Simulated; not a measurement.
The electronic bands computed for GaP wire along [110], 42 atoms a period, H-terminated.

Method: DFT PBE, plane waves, PAW; relaxation at a fixed period; PAW set soft_1. Settings: stretch 0.94, cutoff 420 eV, 1×1×17 k-mesh, Fermi-Dirac occupations, smearing width 0.05 eV, PAW set soft 1. Values taken over the cell's volume include its vacuum. The program's warnings: stress SCF threshold loose.

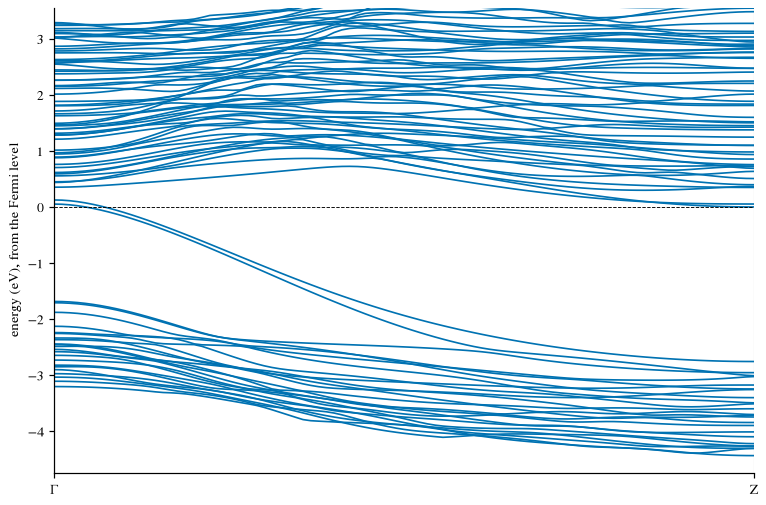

Electronic bands along the path.

What are the main numbers here, and why do they look so?

An even count of 398 valence electrons could fill 199 bands, but bands overlap in energy here, so the system is a metal. Of the bands kept, 3 cross the Fermi level on this path.

The electronic bands at the labelled points (eV, zero at the Fermi level; # counts the bands kept):

| point | #21 | #22 | #23 | #24 | #25 | #26 | #27 | #28 |
| --- | --- | --- | --- | --- | --- | --- | --- | --- |
| Γ | -1.71 | -1.69 | 0.05 | 0.12 | 0.35 | 0.44 | 0.45 | 0.55 |
| Z | -3.02 | -3.01 | -2.96 | -2.76 | 0.00 | 0.05 | 0.35 | 0.37 |

Cost of the run (relaxation of atoms and bands, PBE, Ga21P21H20, 62 atoms, k-mesh 1×1×17, cutoff 420 eV): 25 s of wall time on 1 × NVIDIA GB200 (shared by up to 2 runs) with 16 threads of Arm Neoverse V2, shared host.

[Hosts, paths, dates, database ids (printed as entryN), source tags and the programs' standing remarks are cut or masked in the printed files.]
